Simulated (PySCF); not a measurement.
# C₂H₈FGaO: NMR shifts at several levels of theory

Aim: compute the NMR shifts of C₂H₈FGaO (`C[O+](C)[GaH2-][F]`) at several levels, and see how far they spread and what each costs.

Programs: PySCF 2.14.0, with density-fitted response routines of our own. Each step states its level of theory. These are calculated values for one molecule in the gas phase, unless marked as measured. Atoms count from 0, in the outputs and in this text.

## Step 1: The molecule as given

13 atoms, charge 0, multiplicity 1; geometry from: GFN2-xTB. The atoms were then displaced at random by about 0.01 Å, so the start is not that level's minimum.

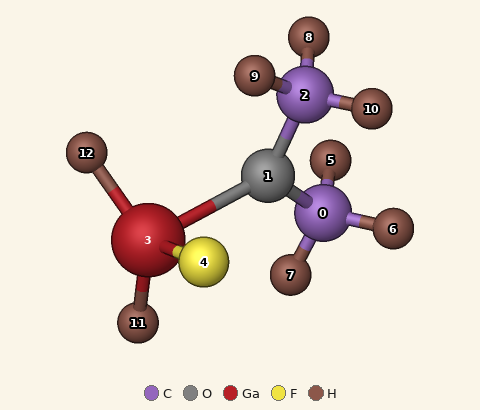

As it starts; carbon purple, oxygen grey, gallium red, fluorine yellow, hydrogen brown, atoms numbered.

## Step 2: Relaxing the molecule at PBE0-D3(BJ)/def2-SVP

Job settings and geometry (Å):

```
{"job": {"xc": "PBE0", "basis": "def2-SVP", "d3": "d3bj", "grid": 1, "shake": 0.01, "kind": "geom"}, "charge": 0, "multiplicity": 1}
C     -0.858490    -1.143730    -0.641000
O     -0.176820    -0.102490     0.028760
C     -0.890430     1.128290     0.093100
Ga     1.891910    -0.104750     0.660360
F      2.404240     1.055540    -0.524110
H     -1.805930    -1.356970    -0.110670
H     -1.110150    -0.813240    -1.667320
H     -0.210350    -1.985280    -0.676310
H     -1.803340     1.017080     0.684450
H     -0.213880     1.830250     0.626120
H     -1.098190     1.505690    -0.892510
H      2.214340    -1.568380     0.358360
H      1.662900     0.521080     2.050450
```

Launch:

```bash
$ OMP_NUM_THREADS=1 python probes_run.py task.json out
```

The driver reads the jobs from task.json and runs them one after another.

Standard output:

```text
step   0  E = -2180.00273492  max force = 0.029209
step   1  E = -2180.00561156  max force = 0.015931
step   2  E = -2180.00717740  max force = 0.006326
step   3  E = -2180.00736853  max force = 0.003542
step   4  E = -2180.00748792  max force = 0.001730
step   5  E = -2180.00758911  max force = 0.001966
step   6  E = -2180.00787753  max force = 0.003067
step   7  E = -2180.00807051  max force = 0.004174
step   8  E = -2180.00824258  max force = 0.006094
step   9  E = -2180.00856328  max force = 0.001454
step  10  E = -2180.00871798  max force = 0.001412
step  11  E = -2180.00891690  max force = 0.003196
step  12  E = -2180.00897242  max force = 0.001067
step  13  E = -2180.00900581  max force = 0.000743
step  14  E = -2180.00903476  max force = 0.000278
step  15  E = -2180.00903867  max force = 0.000369
optimisation converged
```

Run time: 1.9 min. Hardware: 1 thread of Arm Neoverse V1, shared host; peak memory 0.54 GiB.

Step by step:

```csv
step,energy from step 0 (eV),largest force component (eV/Å)
0,0.0000,1.5020
1,-0.0783,0.8192
2,-0.1209,0.3253
3,-0.1261,0.1821
4,-0.1293,0.0890
5,-0.1321,0.1011
6,-0.1399,0.1577
7,-0.1452,0.2146
8,-0.1499,0.3134
9,-0.1586,0.0748
10,-0.1628,0.0726
11,-0.1682,0.1643
12,-0.1697,0.0549
13,-0.1706,0.0382
14,-0.1714,0.0143
15,-0.1715,0.0190
```

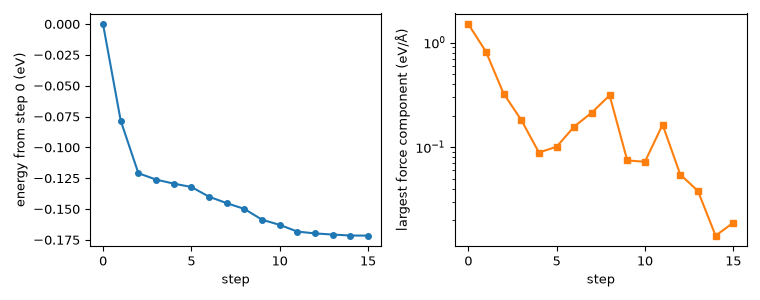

Energy and force, step by step.

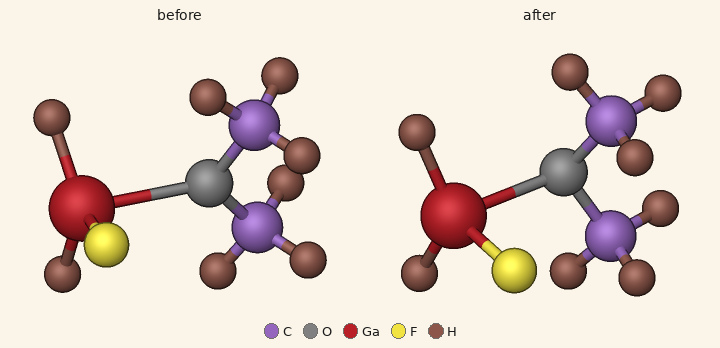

Before and after, at one scale.

Distances of close pairs at the start and the end, largest changes first:

```csv
bond,before (Å),after (Å),change (Å)
Ga3–F4,1.735,1.789,+0.053
O1–Ga3,2.163,2.112,-0.051
Ga3–H11,1.529,1.569,+0.040
C0–H7,1.063,1.097,+0.034
Ga3–H12,1.542,1.568,+0.026
C2–H10,1.076,1.102,+0.026
C2–H9,1.111,1.097,-0.014
C2–H8,1.093,1.101,+0.008
```

The next job starts from the end point, and lists it.

```csv
at the end point,value
"rotational constants (GHz, main isotopes)","4.679, 2.039, 1.998"
dipole moment (D),4.17
```

## Step 3: Nuclear shieldings: PBE0/pcSseg-1

Job settings and geometry (Å):

```
{"job": {"kind": "nmr", "xc": "PBE0", "basis": "pcSseg-1", "pop": false}, "charge": 0, "multiplicity": 1}
C     -0.707085    -1.120482    -0.625577
O     -0.299040    -0.210287     0.384600
C     -0.966633     1.041142     0.314981
Ga     1.799071    -0.006697     0.521238
F      1.821066     0.772004    -1.089140
H     -1.785199    -1.323574    -0.527204
H     -0.483438    -0.712120    -1.624089
H     -0.141322    -2.047881    -0.475128
H     -2.054492     0.885139     0.387074
H     -0.622989     1.640024     1.167245
H     -0.712345     1.558121    -0.623872
H      2.232496    -1.513572     0.478560
H      1.910046     1.020049     1.701153
```

With the program's defaults for keys left out, this is: GIAO PBE0/pcSseg-1 NMR shielding, non-relativistic, gas phase.

Standard output:

```text
coarse grid: 48032 points
cycle   1  E = -2180.0731344530  dE = -3.620e-01  |g| = 1.167e+00  |ddm| = 2.994e+00
cycle   2  E = -2179.8262823736  dE =  2.469e-01  |g| = 1.736e+00  |ddm| = 1.645e+00
cycle   3  E = -2180.2084975401  dE = -3.822e-01  |g| = 2.354e-01  |ddm| = 1.210e+00
cycle   4  E = -2180.2159294326  dE = -7.432e-03  |g| = 7.695e-02  |ddm| = 1.691e-01
cycle   5  E = -2180.2165418493  dE = -6.124e-04  |g| = 1.492e-02  |ddm| = 4.346e-02
cycle   6  E = -2180.2165742841  dE = -3.243e-05  |g| = 6.523e-03  |ddm| = 1.071e-02
cycle   7  E = -2180.2165805846  dE = -6.301e-06  |g| = 6.242e-04  |ddm| = 3.855e-03
final grid: 101496 points
cycle   8  E = -2180.2165946087  dE = -5.509e-08  |g| = 7.761e-04  |ddm| = 1.591e-03
cycle   9  E = -2180.2165945003  dE =  1.083e-07  |g| = 1.158e-03  |ddm| = 1.207e-03
cycle  10  E = -2180.2165947039  dE = -2.036e-07  |g| = 7.448e-05  |ddm| = 7.126e-04
cycle  11  E = -2180.2165947048  dE = -8.686e-10  |g| = 2.252e-05  |ddm| = 5.621e-05
converged SCF energy = -2180.2165947048

GIAO shielding tensors (ppm)
atom      isotropic    diamagn.    paramagn.     s11        s22        s33       span
  0 C      121.778     247.584    -125.805     89.229     95.123    180.983     91.754
  1 O      322.190     399.359     -77.169    303.548    308.517    354.506     50.958
  2 C      122.033     247.673    -125.640     90.112     95.072    180.915     90.803
  3 Ga    1475.597    2639.195   -1163.597   1308.002   1370.988   1747.802    439.801
  4 F      382.315     478.433     -96.118    287.884    378.415    480.646    192.762
  5 H       28.142      29.594      -1.452     24.391     25.550     34.486     10.095
  6 H       27.551      30.308      -2.757     23.191     26.442     33.020      9.830
  7 H       27.370      29.984      -2.614     22.915     25.672     33.523     10.608
  8 H       28.187      29.648      -1.460     24.466     25.610     34.487     10.020
  9 H       27.409      29.983      -2.575     23.021     25.575     33.630     10.609
 10 H       27.442      30.299      -2.857     22.909     26.632     32.786      9.877
 11 H       26.616      28.886      -2.271     20.245     22.232     37.370     17.125
 12 H       26.620      28.871      -2.251     20.273     22.158     37.429     17.156
```

Run time: 13 s. Hardware: 1 thread of Arm Neoverse V1, shared host; peak memory 0.82 GiB.

The references, computed at this level on geometries of the same kind, shield at (ppm): 1H TMS 31.27, 13C TMS 184.4, 19F CFCl3 177.2, 17O H2O 334.6, 71Ga GaH4- 1710. Their shielding less the atom's gives the shift. The references are single molecules in the gas phase, so shifts against H2O, NH3, PH3, H3PO4 or CFCl3 are not on the usual liquid scales and can be off by tens of ppm. Shifts against hydride references such as AlH4− lie on their own scale. Atoms listed in one row are averaged.

```csv
atoms,environment,σ (ppm),δ (ppm)
"C0, C2",methyl carbon bonded to O,121.9,62.5
"H11, H12","hydrogen on a Ga bonded to F, O",26.62,4.65
"H5, H6, H7, H8, H9, H10",hydrogen on a methyl carbon bonded to O,27.68,3.58
O1,donor oxygen of a Lewis adduct,322.2,12.4
Ga3,"Ga bonded to F, O, 2 H",1476,235
F4,fluorine bonded to Ga,382.3,-205.1
```

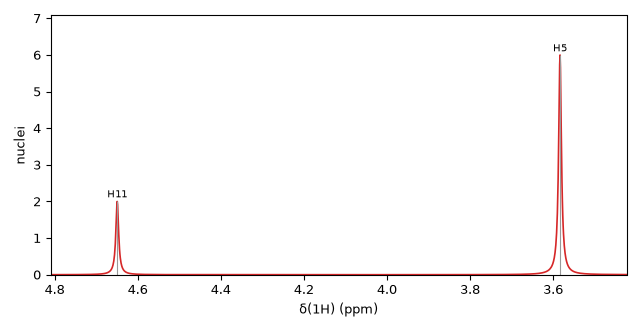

1H lines at the computed shifts, without couplings. Lines are broadened to a width of 0.01 ppm (Lorentzian).

## Step 4: NMR shieldings: mPW1PW91/pcSseg-1

The job, as its differences from that of step 3:

```diff
@@ -1,2 +1,2 @@
-{"job": {"kind": "nmr", "xc": "PBE0", "basis": "pcSseg-1", "pop": false}, "charge": 0, "multiplicity": 1}
+{"job": {"kind": "nmr", "xc": "mPW1PW91", "basis": "pcSseg-1", "pop": false}, "charge": 0, "multiplicity": 1}
 C     -0.707085    -1.120482    -0.625577
```

With the program's defaults for keys left out, this is: GIAO mPW1PW91/pcSseg-1 NMR shielding, non-relativistic, gas phase.

Standard output:

```text
coarse grid: 48032 points
cycle   1  E = -2180.6997827801  dE = -3.604e-01  |g| = 1.168e+00  |ddm| = 2.994e+00
cycle   2  E = -2180.4456571575  dE =  2.541e-01  |g| = 1.750e+00  |ddm| = 1.656e+00
cycle   3  E = -2180.8377393435  dE = -3.921e-01  |g| = 2.325e-01  |ddm| = 1.215e+00
cycle   4  E = -2180.8449506622  dE = -7.211e-03  |g| = 7.798e-02  |ddm| = 1.665e-01
cycle   5  E = -2180.8455798006  dE = -6.291e-04  |g| = 1.518e-02  |ddm| = 4.367e-02
cycle   6  E = -2180.8456133816  dE = -3.358e-05  |g| = 6.638e-03  |ddm| = 1.081e-02
cycle   7  E = -2180.8456198519  dE = -6.470e-06  |g| = 6.466e-04  |ddm| = 3.898e-03
final grid: 101496 points
cycle   8  E = -2180.8456153220  dE = -5.524e-08  |g| = 8.004e-04  |ddm| = 1.600e-03
cycle   9  E = -2180.8456152071  dE =  1.150e-07  |g| = 1.194e-03  |ddm| = 1.239e-03
cycle  10  E = -2180.8456154233  dE = -2.162e-07  |g| = 7.641e-05  |ddm| = 7.282e-04
cycle  11  E = -2180.8456154242  dE = -9.140e-10  |g| = 2.324e-05  |ddm| = 5.749e-05
converged SCF energy = -2180.8456154242

GIAO shielding tensors (ppm)
atom      isotropic    diamagn.    paramagn.     s11        s22        s33       span
  0 C      120.943     247.540    -126.597     88.639     94.390    179.800     91.162
  1 O      321.211     399.733     -78.522    302.838    307.417    353.377     50.539
  2 C      121.193     247.630    -126.436     89.513     94.332    179.736     90.223
  3 Ga    1473.830    2639.365   -1165.535   1305.558   1369.161   1746.770    441.211
  4 F      382.974     478.594     -95.620    289.227    380.445    479.250    190.023
  5 H       28.193      29.632      -1.440     24.452     25.611     34.516     10.064
  6 H       27.599      30.367      -2.768     23.257     26.483     33.056      9.799
  7 H       27.429      30.029      -2.601     22.990     25.740     33.556     10.567
  8 H       28.237      29.687      -1.449     24.526     25.670     34.516      9.990
  9 H       27.467      30.028      -2.562     23.095     25.643     33.662     10.567
 10 H       27.490      30.357      -2.867     22.975     26.672     32.822      9.847
 11 H       26.690      28.952      -2.262     20.328     22.309     37.434     17.106
 12 H       26.694      28.936      -2.242     20.355     22.236     37.492     17.137
```

It took 13 s on 1 thread of Arm Neoverse V1, shared host; peak memory 0.82 GiB.

In short: δ C0 62.5, O1 12.1, Ga3 229, F4 -205.1, H11 4.62, H5 3.58 ppm (means over like atoms).

## Step 5: Nuclear shieldings: WP04/pcSseg-1

The job, as its differences from that of step 4:

```diff
@@ -1,2 +1,2 @@
-{"job": {"kind": "nmr", "xc": "mPW1PW91", "basis": "pcSseg-1", "pop": false}, "charge": 0, "multiplicity": 1}
+{"job": {"kind": "nmr", "xc": "WP04", "basis": "pcSseg-1", "pop": false}, "charge": 0, "multiplicity": 1}
 C     -0.707085    -1.120482    -0.625577
```

Level: GIAO WP04/pcSseg-1 NMR shielding, non-relativistic, gas phase.

Standard output:

```text
coarse grid: 48032 points
cycle   1  E = -2196.5645982480  dE = -3.508e-01  |g| = 1.224e+00  |ddm| = 3.047e+00
cycle   2  E = -2195.8061497170  dE =  7.584e-01  |g| = 2.432e+00  |ddm| = 2.524e+00
cycle   3  E = -2196.7772941546  dE = -9.711e-01  |g| = 2.481e-01  |ddm| = 2.049e+00
cycle   4  E = -2196.7837848522  dE = -6.491e-03  |g| = 1.804e-01  |ddm| = 2.668e-01
cycle   5  E = -2196.7890252522  dE = -5.240e-03  |g| = 3.235e-02  |ddm| = 1.064e-01
cycle   6  E = -2196.7892112008  dE = -1.859e-04  |g| = 1.098e-02  |ddm| = 2.179e-02
cycle   7  E = -2196.7892330700  dE = -2.187e-05  |g| = 2.005e-03  |ddm| = 6.850e-03
cycle   8  E = -2196.7892336386  dE = -5.686e-07  |g| = 5.009e-04  |ddm| = 1.234e-03
final grid: 101496 points
cycle   9  E = -2196.7891910795  dE = -9.641e-08  |g| = 6.750e-04  |ddm| = 1.519e-03
cycle  10  E = -2196.7891910167  dE =  6.280e-08  |g| = 9.754e-04  |ddm| = 9.233e-04
cycle  11  E = -2196.7891911378  dE = -1.211e-07  |g| = 1.152e-04  |ddm| = 5.690e-04
cycle  12  E = -2196.7891911399  dE = -2.038e-09  |g| = 1.287e-05  |ddm| = 6.672e-05
cycle  13  E = -2196.7891911399  dE = -2.547e-11  |g| = 4.061e-06  |ddm| = 1.129e-05
converged SCF energy = -2196.7891911399

GIAO shielding tensors (ppm)
atom      isotropic    diamagn.    paramagn.     s11        s22        s33       span
  0 C      108.941     247.692    -138.751     77.857     82.129    166.836     88.979
  1 O      300.890     403.698    -102.808    279.282    293.320    330.069     50.787
  2 C      109.124     247.769    -138.644     78.628     81.977    166.768     88.140
  3 Ga    1520.475    2644.355   -1123.880   1348.664   1417.563   1795.198    446.534
  4 F      383.775     482.021     -98.246    297.577    399.934    453.813    156.236
  5 H       28.495      29.893      -1.398     24.975     26.028     34.483      9.509
  6 H       27.890      31.008      -3.118     23.811     26.744     33.114      9.303
  7 H       27.838      30.445      -2.607     23.671     26.195     33.647      9.977
  8 H       28.535      29.952      -1.417     25.035     26.085     34.485      9.450
  9 H       27.869      30.435      -2.565     23.769     26.103     33.736      9.967
 10 H       27.780      30.995      -3.215     23.537     26.917     32.887      9.350
 11 H       27.654      29.902      -2.248     21.443     23.310     38.210     16.767
 12 H       27.655      29.881      -2.226     21.466     23.238     38.262     16.796
```

Wall time 14 s (1 thread of Arm Neoverse V1, shared host); peak memory 0.86 GiB.

In short: δ C0 63.4, O1 16.7, Ga3 147, F4 -206.8, H11 3.91, H5 3.50 ppm (means over like atoms).

## Step 6: Shielding tensors: B97-2/pcSseg-1

The job, as its differences from that of step 5:

```diff
@@ -1,2 +1,2 @@
-{"job": {"kind": "nmr", "xc": "WP04", "basis": "pcSseg-1", "pop": false}, "charge": 0, "multiplicity": 1}
+{"job": {"kind": "nmr", "xc": "B97-2", "basis": "pcSseg-1", "pop": false}, "charge": 0, "multiplicity": 1}
 C     -0.707085    -1.120482    -0.625577
```

Method: GIAO B97-2/pcSseg-1 NMR shielding, non-relativistic, gas phase.

Standard output:

```text
coarse grid: 48032 points
cycle   1  E = -2181.0210410252  dE = -3.722e-01  |g| = 1.099e+00  |ddm| = 2.996e+00
cycle   2  E = -2180.7347931831  dE =  2.862e-01  |g| = 1.748e+00  |ddm| = 1.724e+00
cycle   3  E = -2181.1519499837  dE = -4.172e-01  |g| = 2.260e-01  |ddm| = 1.294e+00
cycle   4  E = -2181.1587968321  dE = -6.847e-03  |g| = 8.615e-02  |ddm| = 1.743e-01
cycle   5  E = -2181.1596071784  dE = -8.103e-04  |g| = 1.789e-02  |ddm| = 4.923e-02
cycle   6  E = -2181.1596560089  dE = -4.883e-05  |g| = 7.355e-03  |ddm| = 1.266e-02
cycle   7  E = -2181.1596636384  dE = -7.630e-06  |g| = 7.736e-04  |ddm| = 4.278e-03
final grid: 101496 points
cycle   8  E = -2181.1596684969  dE = -4.986e-08  |g| = 9.822e-04  |ddm| = 1.802e-03
cycle   9  E = -2181.1596682948  dE =  2.020e-07  |g| = 1.532e-03  |ddm| = 1.593e-03
cycle  10  E = -2181.1596686484  dE = -3.536e-07  |g| = 9.324e-05  |ddm| = 9.621e-04
cycle  11  E = -2181.1596686497  dE = -1.356e-09  |g| = 2.763e-05  |ddm| = 7.430e-05
cycle  12  E = -2181.1596686498  dE = -7.731e-11  |g| = 3.429e-06  |ddm| = 1.441e-05
converged SCF energy = -2181.1596686498

GIAO shielding tensors (ppm)
atom      isotropic    diamagn.    paramagn.     s11        s22        s33       span
  0 C      121.676     247.374    -125.698     90.002     95.378    179.649     89.648
  1 O      318.635     399.923     -81.288    299.980    305.804    350.121     50.142
  2 C      121.916     247.461    -125.545     90.859     95.309    179.580     88.720
  3 Ga    1487.609    2640.125   -1152.516   1319.182   1386.249   1757.395    438.213
  4 F      382.248     478.798     -96.550    290.002    382.497    474.246    184.244
  5 H       28.253      29.692      -1.439     24.540     25.685     34.535      9.995
  6 H       27.658      30.468      -2.810     23.336     26.548     33.091      9.755
  7 H       27.492      30.108      -2.615     23.085     25.806     33.586     10.502
  8 H       28.298      29.747      -1.450     24.614     25.743     34.536      9.921
  9 H       27.531      30.106      -2.575     23.191     25.710     33.691     10.500
 10 H       27.549      30.458      -2.910     23.055     26.735     32.857      9.802
 11 H       26.804      29.081      -2.277     20.472     22.436     37.505     17.033
 12 H       26.808      29.065      -2.257     20.499     22.363     37.563     17.064
```

Wall time 14 s (1 thread of Arm Neoverse V1, shared host); peak memory 0.82 GiB.

This run: δ C0 61.9, O1 13.0, Ga3 219, F4 -204.1, H11 4.57, H5 3.58 ppm (means over like atoms).

## Step 7: Shielding tensors: BHandHLYP/pcSseg-1

The job, as its differences from that of step 6:

```diff
@@ -1,2 +1,2 @@
-{"job": {"kind": "nmr", "xc": "B97-2", "basis": "pcSseg-1", "pop": false}, "charge": 0, "multiplicity": 1}
+{"job": {"kind": "nmr", "xc": "BHandHLYP", "basis": "pcSseg-1", "pop": false}, "charge": 0, "multiplicity": 1}
 C     -0.707085    -1.120482    -0.625577
```

Level: GIAO BHandHLYP/pcSseg-1 NMR shielding, non-relativistic, gas phase.

Standard output:

```text
coarse grid: 48032 points
cycle   1  E = -2180.4667804774  dE = -3.742e-01  |g| = 1.004e+00  |ddm| = 2.942e+00
cycle   2  E = -2180.4167845717  dE =  5.000e-02  |g| = 1.174e+00  |ddm| = 1.135e+00
cycle   3  E = -2180.5873527356  dE = -1.706e-01  |g| = 9.361e-02  |ddm| = 7.004e-01
cycle   4  E = -2180.5884127265  dE = -1.060e-03  |g| = 4.690e-02  |ddm| = 6.928e-02
cycle   5  E = -2180.5886618045  dE = -2.491e-04  |g| = 5.914e-03  |ddm| = 2.613e-02
cycle   6  E = -2180.5886671685  dE = -5.364e-06  |g| = 2.661e-03  |ddm| = 5.482e-03
final grid: 101496 points
cycle   7  E = -2180.5886524920  dE =  2.392e-07  |g| = 3.055e-03  |ddm| = 3.226e-03
cycle   8  E = -2180.5886518307  dE =  6.613e-07  |g| = 3.678e-03  |ddm| = 3.616e-03
cycle   9  E = -2180.5886540009  dE = -2.170e-06  |g| = 1.524e-04  |ddm| = 1.941e-03
cycle  10  E = -2180.5886540048  dE = -3.946e-09  |g| = 2.097e-05  |ddm| = 8.459e-05
cycle  11  E = -2180.5886540050  dE = -1.219e-10  |g| = 1.338e-05  |ddm| = 3.370e-05
converged SCF energy = -2180.5886540050

GIAO shielding tensors (ppm)
atom      isotropic    diamagn.    paramagn.     s11        s22        s33       span
  0 C      122.829     246.032    -123.203     91.423     96.967    180.099     88.675
  1 O      331.264     401.360     -70.095    314.244    318.213    361.335     47.091
  2 C      123.042     246.126    -123.084     92.221     96.844    180.062     87.841
  3 Ga    1546.953    2638.582   -1091.629   1378.074   1437.315   1825.469    447.394
  4 F      402.580     479.407     -76.827    321.245    398.124    488.371    167.126
  5 H       28.312      29.614      -1.302     24.464     25.744     34.728     10.264
  6 H       27.762      30.296      -2.533     23.443     26.625     33.219      9.776
  7 H       27.568      29.985      -2.417     23.047     25.936     33.720     10.673
  8 H       28.354      29.668      -1.314     24.527     25.807     34.727     10.200
  9 H       27.602      29.986      -2.384     23.150     25.835     33.821     10.671
 10 H       27.656      30.283      -2.627     23.162     26.821     32.983      9.821
 11 H       27.086      29.114      -2.028     20.772     22.696     37.790     17.018
 12 H       27.089      29.097      -2.008     20.799     22.621     37.848     17.049
```

Run time: 13 s. Hardware: 1 thread of Arm Neoverse V1, shared host; peak memory 0.86 GiB.

Key values: δ C0 61.0, O1 3.5, Ga3 201, F4 -198.3, H11 4.36, H5 3.57 ppm (means over like atoms).

## Step 8: Shielding tensors: CAM-B3LYP/pcSseg-1

The job, as its differences from that of step 7:

```diff
@@ -1,2 +1,2 @@
-{"job": {"kind": "nmr", "xc": "BHandHLYP", "basis": "pcSseg-1", "pop": false}, "charge": 0, "multiplicity": 1}
+{"job": {"kind": "nmr", "xc": "CAM-B3LYP", "basis": "pcSseg-1", "pop": false}, "charge": 0, "multiplicity": 1}
 C     -0.707085    -1.120482    -0.625577
```

Level: GIAO CAM-B3LYP/pcSseg-1 NMR shielding, non-relativistic, gas phase.

Standard output:

```text
coarse grid: 48032 points
cycle   1  E = -2180.6331294097  dE = -3.313e-01  |g| = 1.190e+00  |ddm| = 2.949e+00
cycle   2  E = -2180.5023871088  dE =  1.307e-01  |g| = 1.547e+00  |ddm| = 1.404e+00
cycle   3  E = -2180.7842639178  dE = -2.819e-01  |g| = 1.460e-01  |ddm| = 9.110e-01
cycle   4  E = -2180.7867621580  dE = -2.498e-03  |g| = 6.501e-02  |ddm| = 1.025e-01
cycle   5  E = -2180.7872248868  dE = -4.627e-04  |g| = 7.683e-03  |ddm| = 3.491e-02
cycle   6  E = -2180.7872335916  dE = -8.705e-06  |g| = 4.424e-03  |ddm| = 7.354e-03
cycle   7  E = -2180.7872366762  dE = -3.085e-06  |g| = 6.918e-04  |ddm| = 2.896e-03
final grid: 101496 points
cycle   8  E = -2180.7872129684  dE = -6.784e-08  |g| = 7.621e-04  |ddm| = 1.153e-03
cycle   9  E = -2180.7872129122  dE =  5.618e-08  |g| = 9.918e-04  |ddm| = 8.401e-04
cycle  10  E = -2180.7872130574  dE = -1.452e-07  |g| = 5.151e-05  |ddm| = 4.667e-04
cycle  11  E = -2180.7872130579  dE = -4.811e-10  |g| = 1.779e-05  |ddm| = 4.189e-05
converged SCF energy = -2180.7872130579

GIAO shielding tensors (ppm)
atom      isotropic    diamagn.    paramagn.     s11        s22        s33       span
  0 C      119.292     246.330    -127.038     86.196     92.317    179.362     93.166
  1 O      325.311     400.154     -74.843    307.887    311.026    357.020     49.133
  2 C      119.536     246.422    -126.886     87.071     92.249    179.290     92.219
  3 Ga    1462.749    2638.994   -1176.245   1296.084   1351.812   1740.350    444.266
  4 F      385.684     478.778     -93.093    292.652    380.498    483.903    191.251
  5 H       28.161      29.589      -1.427     24.406     25.611     34.467     10.061
  6 H       27.586      30.333      -2.747     23.265     26.482     33.010      9.745
  7 H       27.398      29.983      -2.585     22.967     25.726     33.502     10.535
  8 H       28.206      29.644      -1.438     24.478     25.671     34.468      9.989
  9 H       27.435      29.980      -2.545     23.071     25.629     33.606     10.535
 10 H       27.479      30.326      -2.847     22.985     26.675     32.777      9.792
 11 H       26.707      28.978      -2.270     20.367     22.322     37.434     17.067
 12 H       26.711      28.960      -2.249     20.395     22.246     37.492     17.096
```

It took 18 s on 1 thread of Arm Neoverse V1, shared host; peak memory 0.84 GiB.

Key values: δ C0 63.0, O1 13.2, Ga3 243, F4 -196.6, H11 4.62, H5 3.62 ppm (means over like atoms).

(Continued in part 2 of 2.)
